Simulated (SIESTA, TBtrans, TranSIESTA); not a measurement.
# furandithiolate between two C chains: electron transport, part 5 of 5

Aim: the current through furandithiolate between two C chains as the bias grows, with the potential solved under bias. The current runs along the third cell vector; the first and last atoms are layers of the leads.

SIESTA 5.4.2, TranSIESTA 5.4.2 and TBtrans 5.4.2; PBEsol, numerical atomic orbitals (DZP), PseudoDojo norm-conserving files converted to PSML; Green functions with half-infinite leads (the session's first sound run).

So far. Step 12 (Transmission and current under bias, bias 1.25 V): The current is 52.7 μA for both spins, so I/V is 0.544 G0. TBtrans prints one spin, half of that. Step 13 (Self-consistent junction under bias, bias 1.5 V): The open region is not held to a fixed charge; it ends 0.059 electron under neutrality, which can shift levels.

### 14. Transmission and current under bias, bias 1.5 V

This step: PBEsol, numerical atomic orbitals (DZP), PseudoDojo norm-conserving files converted to PSML; open system by non-equilibrium Green functions (TBtrans 5.4.2).

File TBT.fdf:

```
TS.Voltage 1.5 eV
%block TBT.k
  1 0 0 0.0
  0 1 0 0.0
  0 0 1 0.0
%endblock TBT.k
%block TBT.Contour.line
  from -2.0125 eV to 2.0125 eV
  delta 0.025 eV
  method mid-rule
%endblock TBT.Contour.line
TBT.T.Bulk true
TBT.DOS.Gf true
TBT.T.Eig 3
TBT.Elecs.Eta 0.0001 eV
TBT.DOS.A true
TBT.Current.Orb true
%include DEV.fdf
```

Run with:

```bash
OMP_NUM_THREADS=1 mpirun -n 4 tbtrans TBT.fdf > main.tbt1.5.out
```

Log:

```text
[set-up: chosen lines alone; mixer, timer, moment and ruler lines and repeats of a warning are left out throughout]
                           *  WELCOME TO TBtrans  *
reinit: Reading from file TBT.fdf
reinit: System Label: DEV
tbt: Number of transport k-points = 1
tbt: Electronic temperature (reference)             =  300.0000 K
tbt: Voltage                                        =    1.5000 Volts
tbt:           >> Electrodes <<
tbt: >> Left
tbt:   Chemical shift                               =    0.750000 eV
tbt:   Electronic temperature                       =  300.000000 K
[...]
tbt:   Chemical shift                               =   -0.750000 eV
tbt:   Electronic temperature                       =  300.000000 K
tbt:   Electrode self-energy imaginary Eta          =  0.1000E-03 eV
ts:              >> TBtrans contour <<
 Left principal cell is perfect!
 Right principal cell is perfect!
Region (13): [A]-device
  [ 7 -- 19 ]
  [ 1 -- 6 ]
  [ 7 -- 10 ]
  [ 20 -- 25 ]
Region (3): [TRI] device region
tbt: [memory] sum of electrode and sparse: 1.775 MB
tbt: Estimated file size of DEV.TBT.nc: 11.126 MB
[...]
Currents (ensure entire Fermi function window):
Left -> Right, V [V] / I [A]:  1.50000     V / 0.329176E-04 A
Left -> Right, V [V] / P [W]:  1.50000     V / -.282802E-04 W
```

Elapsed: 3.1 s, on 4 MPI ranks of Arm Neoverse V1, shared host; peak memory 0.21 GiB.

One spin; bias 1.5 V. Table of transmission by energy, zero at the mean Fermi level:

```
energy (eV)  transmission
    -2.0000         0.895
    -1.7500         0.868
    -1.5000         0.878
    -1.2500         0.912
    -1.0000         0.939
    -0.7500         0.906
    -0.5000         0.783
    -0.2500         0.617
     0.0000         0.471
     0.2500         0.380
     0.5000         0.402
     0.6250          1.03
     0.7500         0.187
     1.0000         0.267
     1.2500         0.585
     1.3750         0.782
     1.5000         0.572
     1.7500         0.247
     2.0000         0.185
```

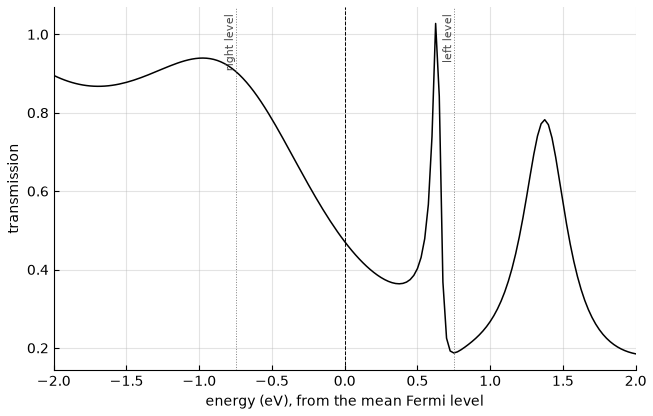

Transmission against energy.

The current is 65.8 μA for both spins, so I/V is 0.566 G0. TBtrans prints one spin, half of that.

### 15. Side by side

Results by setting:

```
bias (V)  current (A, both spins)
    0.25                  9.20e-6
     0.5                  1.86e-5
    0.75                  2.89e-5
       1                  4.02e-5
    1.25                  5.27e-5
     1.5                  6.58e-5
```

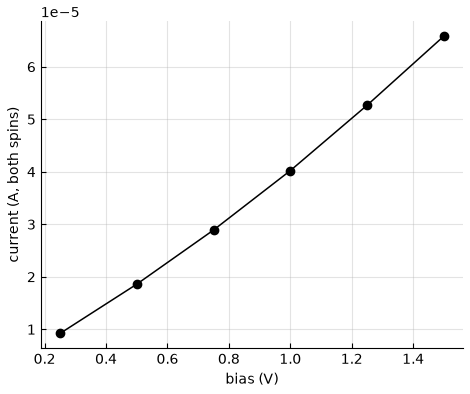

The series as plots.

The runs together. Transmission against energy, zero at the mean Fermi level:

```
energy (eV)   0.25    0.5   0.75      1   1.25    1.5
     -2.000  0.890  0.891  0.892  0.893  0.894  0.895
     -1.500  0.939  0.926  0.913  0.900  0.888  0.878
     -1.125  0.994  0.983  0.970  0.956  0.942  0.930
     -1.075  0.993  0.984  0.972  0.960  0.947  0.935
     -1.000  0.985  0.979  0.971  0.960  0.949  0.939
     -0.500  0.720  0.738  0.754  0.766  0.776  0.783
      0.000  0.436  0.432  0.442  0.452  0.462  0.471
      0.100  0.676  0.412  0.406  0.412  0.420  0.427
      0.200  0.301  0.963  0.394  0.384  0.388  0.393
      0.325  0.276  0.272  0.950  0.394  0.369  0.367
      0.425  0.258  0.259  0.248   1.00  0.401  0.368
      0.500  0.247  0.250  0.245  0.229  0.629  0.402
      1.000  0.255  0.268  0.280  0.286  0.284  0.267
      1.500  0.753  0.751  0.714  0.661  0.611  0.572
      2.000  0.233  0.218  0.206  0.197  0.190  0.185
```

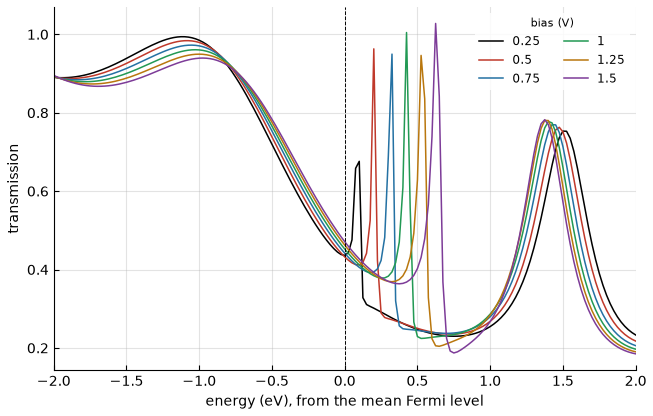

Transmission, plotted against energy.

### 16. The I-V curve

This step: PBEsol, numerical atomic orbitals (DZP), PseudoDojo norm-conserving files converted to PSML; open system by non-equilibrium Green functions (SIESTA post-processed).

The currents of all voltages are gathered, beside the estimate that a fixed zero-bias T(E) would give.

Current through one cell, both spins against bias:

```
bias (V)  self-consistent (μA)  from the zero-bias transmission (μA)
   0.000                     0                                     0
   0.250                  9.20                                  9.67
   0.500                  18.6                                  17.7
   0.750                  28.9                                  26.1
   1.000                  40.2                                  35.2
   1.250                  52.7                                  45.0
   1.500                  65.8                                  55.5
```

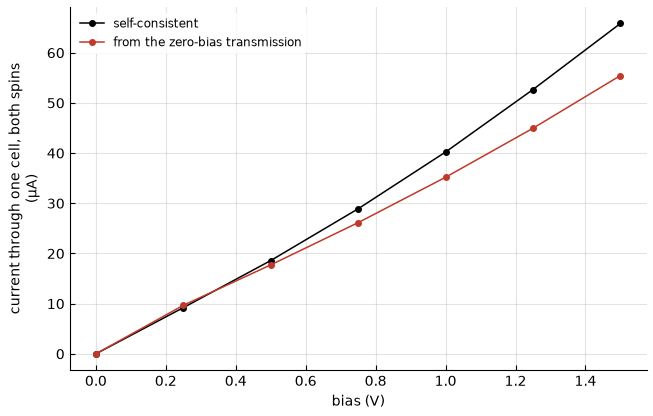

Current through one cell, both spins, plotted against bias.

### 17. Self-consistent junction, 0 V: eta = 0.01

This step: PBEsol, numerical atomic orbitals (DZP), PseudoDojo norm-conserving files converted to PSML; open system by non-equilibrium Green functions (TranSIESTA 5.4.2).

Changed here: eta 0.01 eV. The broadening keeps the self-energies finite; too much of it smears T(E).

File DEV.fdf:

```
SystemLabel DEV
NumberOfAtoms 25
NumberOfSpecies 4
%block ChemicalSpeciesLabel
  1 6 C
  2 16 S
  3 1 H
  4 8 O
%endblock ChemicalSpeciesLabel
LatticeConstant 1.0 Ang
%block LatticeVectors
  13.037247 0.000000 0.000000
  0.000000 9.000000 0.000000
  0.000000 0.000000 27.796685
%endblock LatticeVectors
AtomicCoordinatesFormat Ang
%block AtomicCoordinatesAndAtomicSpecies
  6.518624 4.500000 0.640000 1
  6.518624 4.500000 1.920000 1
  6.518624 4.500000 3.200000 1
  6.518624 4.500000 4.480000 1
  6.518624 4.500000 5.760000 1
  6.518624 4.500000 7.040000 1
  6.518624 4.500000 8.320000 1
  6.518624 4.500000 9.600000 1
  7.288869 4.500009 11.171376 2
  7.599806 4.500010 12.880809 1
  9.787247 4.500012 13.067274 3
  8.812696 4.500010 13.535436 1
  6.589421 4.500006 13.794983 4
  8.523318 4.499999 14.922528 1
  7.148519 4.500000 15.039180 1
  9.235031 4.499993 15.735956 3
  6.174122 4.500002 16.480929 2
  6.518624 4.500000 18.196685 1
  6.518624 4.500000 19.476685 1
  6.518624 4.500000 20.756685 1
  6.518624 4.500000 22.036685 1
  6.518624 4.500000 23.316685 1
  6.518624 4.500000 24.596685 1
  6.518624 4.500000 25.876685 1
  6.518624 4.500000 27.156685 1
%endblock AtomicCoordinatesAndAtomicSpecies
XC.Functional GGA
XC.Authors PBEsol
PAO.BasisSize DZP
PAO.EnergyShift 0.01 Ry
PAO.SplitNorm 0.15
Mesh.Cutoff 300 Ry
ElectronicTemperature 300 K
Spin non-polarized
MaxSCFIterations 200
SCF.MustConverge true
SCF.DM.Tolerance 0.002
SCF.H.Tolerance 0.03 eV
TS.SCF.DM.Tolerance 0.0001
TS.SCF.H.Tolerance 2.205e-04 Ry
SCF.Mixer.Method Pulay
SCF.Mixer.Weight 0.1
SCF.Mixer.History 10
WriteMullikenPop 1
%block kgrid.MonkhorstPack
  1 0 0 0.0
  0 1 0 0.0
  0 0 6 0.0
%endblock kgrid.MonkhorstPack
%block TS.Elecs
  Left
  Right
%endblock TS.Elecs
%block TS.Elec.Left
  HS ELEC.TSHS
  DM-init bulk
  chemical-potential Left
  semi-inf-direction -A3
  electrode-position 1
  bulk true
  Eta 0.01 eV
  Out-of-core true
  tbt.Out-of-core false
%endblock TS.Elec.Left
%block TS.Elec.Right
  HS ELEC.TSHS
  DM-init bulk
  chemical-potential Right
  semi-inf-direction +A3
  electrode-position end -1
  bulk true
  Eta 0.01 eV
  Out-of-core true
  tbt.Out-of-core false
%endblock TS.Elec.Right
%block TS.ChemPots
  Left
  Right
%endblock TS.ChemPots
%block TS.ChemPot.Left
  mu V/2
  contour.eq
    begin
      C-Left
      T-Left
    end
%endblock TS.ChemPot.Left
%block TS.Contour.C-Left
  part circle
  from -40.0 eV + V/2 to -10 kT + V/2
  points 25
  method g-legendre
%endblock TS.Contour.C-Left
%block TS.Contour.T-Left
  part tail
  from prev to inf
  points 10
  method g-fermi
%endblock TS.Contour.T-Left
%block TS.ChemPot.Right
  mu -V/2
  contour.eq
    begin
      C-Right
      T-Right
    end
%endblock TS.ChemPot.Right
%block TS.Contour.C-Right
  part circle
  from -40.0 eV - V/2 to -10 kT - V/2
  points 25
  method g-legendre
%endblock TS.Contour.C-Right
%block TS.Contour.T-Right
  part tail
  from prev to inf
  points 10
  method g-fermi
%endblock TS.Contour.T-Right
TS.Elecs.Neglect.Principal true
TS.Contours.Eq.Pole 2.5 eV
%block TS.Contours.nEq
  neq
%endblock TS.Contours.nEq
%block TS.Contour.nEq.neq
  part line
  from -|V|/2 - 5 kT to |V|/2 + 5 kT
  delta 0.02 eV
  method mid-rule
%endblock TS.Contour.nEq.neq
SaveElectrostaticPotential true
DM.UseSaveDM true
SolutionMethod transiesta
TS.Voltage 0 eV
TS.SCF.dQ.Converge false
TS.Contours.nEq.Eta 0.005 eV
```

Run with:

```bash
OMP_NUM_THREADS=1 mpirun -n 4 siesta DEV.fdf > main.v0.scf0.out
```

Log:

```text
[...]
initatomlists: Number of atoms, orbitals, and projectors:     25   309   219
siesta: k-grid: Number of k-points = 4
ts: Voltage                                         =    0.0000 Volts
Attempting to read DM, EDM from TSDE file... Failed...
Attempting to read DM from file... Failed...
InitMesh: MESH = 144 x 96 x 300 = 4147200
[...]
iscf     Eharris(eV)        E_KS(eV)     FreeEng(eV)     dDmax    Ef(eV) dHmax(eV)
[...]
ts-scf:   13    -5533.478106    -5533.394808    -5533.394808  0.005745 -4.781960  0.056266
[...]
ts-q:    50.299    22.363     1.623    22.363     1.642 -0.732E-01
ts-scf:   16    -5533.382347    -5533.384085    -5533.384085  0.000044 -4.781960  0.000517
[...]
SCF Convergence by DM+H criterion
max |DM_out - DM_in|         :     0.0000438831
max |H_out - H_in|      (eV) :     0.0005174694
     Q(TS) - Q(dev)          :    -0.0732388728
SCF cycle converged after 16 iterations
Total charge                  [Q]  :     99.92676
Excess charge                [dQ]  : -7.32389E-02
siesta:         Total =   -4309.988445
siesta:         Fermi =      -4.781960
dhscf: Vacuum level (max, mean) =   -0.068227   -0.248970 eV
Job completed
```

Wall time 32 s (4 MPI ranks); peak memory 1.3 GiB.

Numbers from this step:

- excess charge of the open region: -0.0732 e

The open region is not held to a fixed charge; it ends 0.073 electron under neutrality, which can shift levels. The largest force on an atom between the electrode layers and over 3 Å from them is 4.1 eV/Å, so this geometry lies far from its minimum at this level.

### 18. T(E) at 0 V: eta = 0.01

This step: PBEsol, numerical atomic orbitals (DZP), PseudoDojo norm-conserving files converted to PSML; open system by non-equilibrium Green functions (TBtrans 5.4.2).

Edit TBT.fdf of step 14 so:

```diff
@@ -1,2 +1,2 @@
-TS.Voltage 1.5 eV
+TS.Voltage 0 eV
 %block TBT.k
@@ -14,3 +14,3 @@
 TBT.T.Eig 3
-TBT.Elecs.Eta 0.0001 eV
+TBT.Elecs.Eta 0.01 eV
 TBT.DOS.A true
```

Run with:

```bash
OMP_NUM_THREADS=1 mpirun -n 4 tbtrans TBT.fdf > main.v0.tbt0.out
```

Log:

```text
[set-up: chosen lines alone; mixer, timer, moment and ruler lines and repeats of a warning are left out throughout]
                           *  WELCOME TO TBtrans  *
reinit: Reading from file TBT.fdf
reinit: System Label: DEV
tbt: Number of transport k-points = 1
tbt: Electronic temperature (reference)             =  300.0000 K
tbt: No applied bias
tbt:           >> Electrodes <<
tbt: >> Left
tbt:   Chemical shift                               =    0.000000 eV
tbt:   Electronic temperature                       =  300.000000 K
[...]
tbt:   Chemical shift                               =    0.000000 eV
tbt:   Electronic temperature                       =  300.000000 K
tbt:   Electrode self-energy imaginary Eta          =  0.1000E-01 eV
ts:              >> TBtrans contour <<
 Left principal cell is perfect!
 Right principal cell is perfect!
Region (13): [A]-device
  [ 7 -- 19 ]
  [ 1 -- 6 ]
  [ 7 -- 10 ]
  [ 20 -- 25 ]
Region (3): [TRI] device region
tbt: [memory] sum of electrode and sparse: 1.775 MB
tbt: Estimated file size of DEV.TBT.nc: 11.126 MB
[...]
Currents (ensure entire Fermi function window):
Left -> Right, V [V] / I [A]:  0.00000     V /  0.00000     A
Left -> Right, V [V] / P [W]:  0.00000     V /  0.00000     W
```

The job ended after 2.4 s (4 MPI ranks; peak memory 0.21 GiB).

This step gave:

```yaml
transmission_at_the_fermi_level: 0.4628
open_channels_of_the_lead: 1.965
conductance: 0.5117 G₀
thermopower: -11.92 μV/K
```

One spin. Table of transmission by energy, zero at the Fermi level:

```
energy (eV)  transmission
     -2.000         0.886
     -1.800         0.891
     -1.600         0.918
     -1.400         0.957
     -1.200         0.990
     -1.100         0.995
     -1.000         0.987
     -0.800         0.921
     -0.600         0.795
     -0.400         0.646
     -0.200         0.514
      0.000         0.463
      0.050         0.965
      0.200         0.305
      0.400         0.261
      0.600         0.232
      0.800         0.223
      1.000         0.238
      1.200         0.304
      1.400         0.513
      1.575         0.739
      1.600         0.726
      1.800         0.397
      2.000         0.252
```

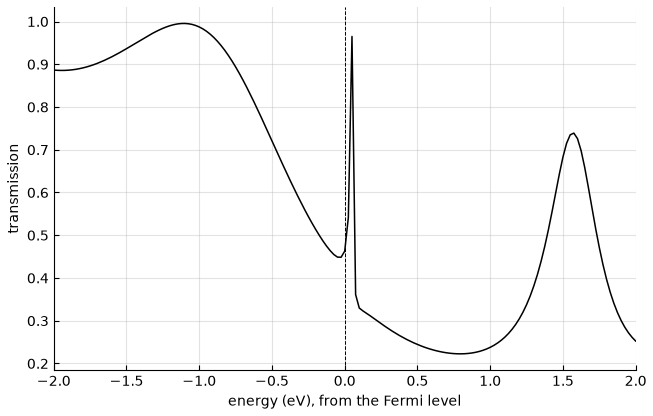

Transmission against energy.

The conductance is 0.512 G0, 2.8 % under that of the case first run. That is a thermal mean; T at the Fermi level itself gives 0.463 G0. The largest eigenchannels at the Fermi level pass 0.37 and 0.090.

### 19. The I-V curve

This step: PBEsol, numerical atomic orbitals (DZP), PseudoDojo norm-conserving files converted to PSML; open system by non-equilibrium Green functions (SIESTA post-processed).

The run finished with changed settings (eta = 0.01); it serves as a test.

### 20. What came out

| Item | Value |
| --- | --- |
| conductance, first run | 0.526 G₀ |
| conductance, eta 0.01 eV, no harm here | 0.512 G₀ |
| current at 1.5 V, first run | 65.8 μA |

The junction conducts 0.526 G0 at zero bias and carries 65.8 μA at 1.5 V. In the case first run the junction passes 26 % of what the lead's channels allow. A band edge or a sharp feature lies within a few thermal energies of the Fermi level, so the conductance differs from T(E_F), and it and the thermopower move with small shifts of the levels. At 1.5 V the self-consistent current is 1.2 times what the zero-bias transmission gives. The geometry stands as built, unrelaxed; at zero bias the first case bears forces up to 4.1 eV/Å on atoms away from the electrode layers. Semilocal functionals misplace molecular levels, as a rule towards the Fermi level. In the first case T(E) lies between 0.36 and 1.1 within 0.08 eV of the Fermi level, so small shifts of the levels move the conductance much. The leads are evenly spaced chains of single atoms, an idealisation: real ones can dimerise or buckle, and some carry moments. Of the session's 24 records, 7 are not shown: repeated electrode runs and relaxations, cycles of the same form as earlier ones, some side tests of settings, or summaries that rest on unsound runs.

[Logs are printed without paths, hosts, clocks, repeated set-up lines and the standing remarks that a program may print on its own settings, such as how far it seeks lower states.]

[Hosts, paths, dates, database ids (printed as entryN), source tags and the programs' standing remarks are cut or masked in the printed files.]

[The hand estimate by Mott's formula is printed only where it lies within 25 % of the full integral.]
